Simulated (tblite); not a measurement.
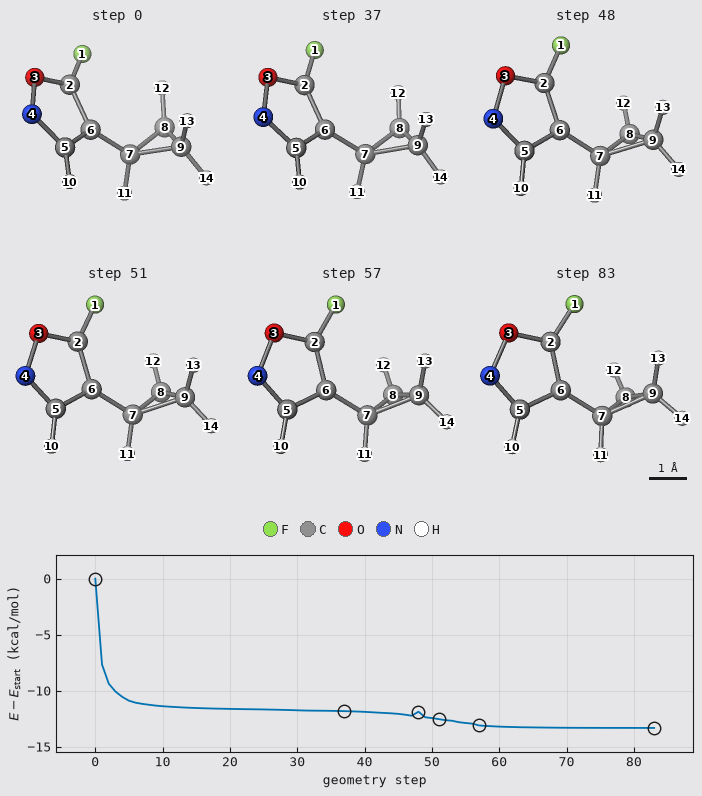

Frames of a relaxation of C₆H₅FNO (multiplicity 2), marked on the history of the run. A ball-and-stick model, seen at a tilt.

The calculation used GFN2-xTB geometry optimisation, gas phase in tblite. 

What happens along the run?

Over 83 geometry steps the energy falls by 13.3 kcal/mol. The largest move after the best rigid fit is that of F1, 1.15 Å. By element the largest moves are F 1.15 Å, H 1.04 Å, C 0.53 Å, N 0.39 Å, O 0.24 Å. Near-neighbour distances that change, for instance: C8–C9 1.520 → 1.454 Å, C7–H11 1.133 → 1.084 Å, N4–C5 1.350 → 1.302 Å, O3–N4 1.307 → 1.353 Å. Among the angles between lasting bonds that change: C9–C8–H12 117.7° → 130.1°, C7–C8–H12 121.3° → 129.7°, F1–C2–O3 124.9° → 116.8°. Among other motions, torsion angles change about C6–C7 by about 55°. The run took 0.75 s on 1 thread of Intel(R) Xeon(R) Platinum 8259CL CPU @ 2.50GHz (shared host). From step 0 to 37: H12 moves most (0.31 Å), energy −11.8 kcal/mol. From step 37 to 48: H10 moves most (0.53 Å), energy −0.05 kcal/mol. From step 48 to 51: H12 moves most (0.07 Å), energy −0.66 kcal/mol. From step 51 to 57: F1 moves most (0.27 Å), energy −0.56 kcal/mol. From step 57 to 83: F1 moves most (0.23 Å), energy −0.22 kcal/mol.

```
step  E − E(0), kcal/mol
   0                0.00
   1               -7.66
   2               -9.37
   3              -10.07
   4              -10.55
   5              -10.89
   6              -11.07
   7              -11.17
   8              -11.25
   9              -11.33
  10              -11.38
  14              -11.52
  18              -11.59
  22              -11.64
  25              -11.67
  29              -11.72
  33              -11.78
  37              -11.82
  41              -11.92
  45              -12.06
  48              -11.87
  52              -12.63
  56              -12.93
  60              -13.20
  64              -13.26
  68              -13.29
  71              -13.31
  75              -13.31
  79              -13.32
  83              -13.32
```
